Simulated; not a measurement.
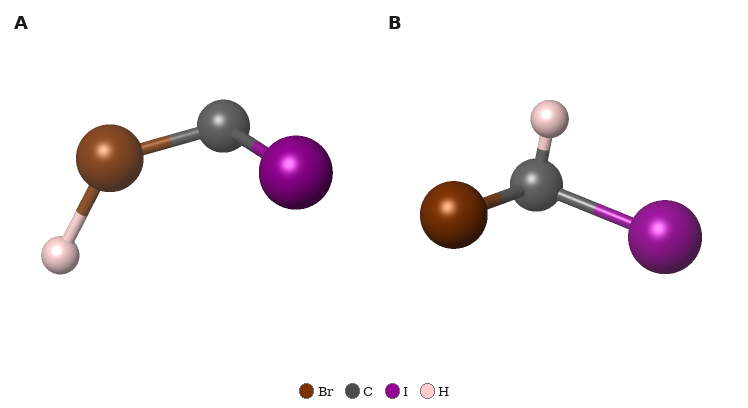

2 stationary structures of one formula. The species has charge −1 and is a spin singlet. Geometries: PBE0-D4/def2-TZVPD. Electronic energies: RHF-CCSD(T) (frozen core)/def2-TZVPPD, without zero-point energy. No frequency run is at hand to confirm each as a minimum.

Rank them by energy, lowest first.

Answer. B is lowest (C1); A lies 83.5 kcal/mol above it (C1).

Give E(B) − E(A) in kcal/mol at these levels too: PBE0-D4/def2-TZVPPD; PBE0-D4/def2-TZVPD; B3LYP-D4/def2-TZVPPD; RHF-CCSD(T) (frozen core)/def2-TZVPPD; PBE-D4/def2-TZVPPD; r2SCAN-D4/def2-TZVPPD; ωB97M-V/def2-TZVPPD.

| level | E(B) − E(A) (kcal/mol) |
| --- | --- |
| PBE0-D4/def2-TZVPPD | −86.5 |
| PBE0-D4/def2-TZVPD | −86.4 |
| B3LYP-D4/def2-TZVPPD | −85.1 |
| RHF-CCSD(T) (frozen core)/def2-TZVPPD | −83.5 |
| PBE-D4/def2-TZVPPD | −76.3 |
| r2SCAN-D4/def2-TZVPPD | −81.9 |
| ωB97M-V/def2-TZVPPD | −94.3 |

Run times: 14 timed runs behind this (inputs of 4 atoms) needed 2.9 s to 2.4 min of wall time each (median 6.5 s), on 2 threads of Arm Neoverse V1. The hosts were shared with other jobs. The program was a development build.
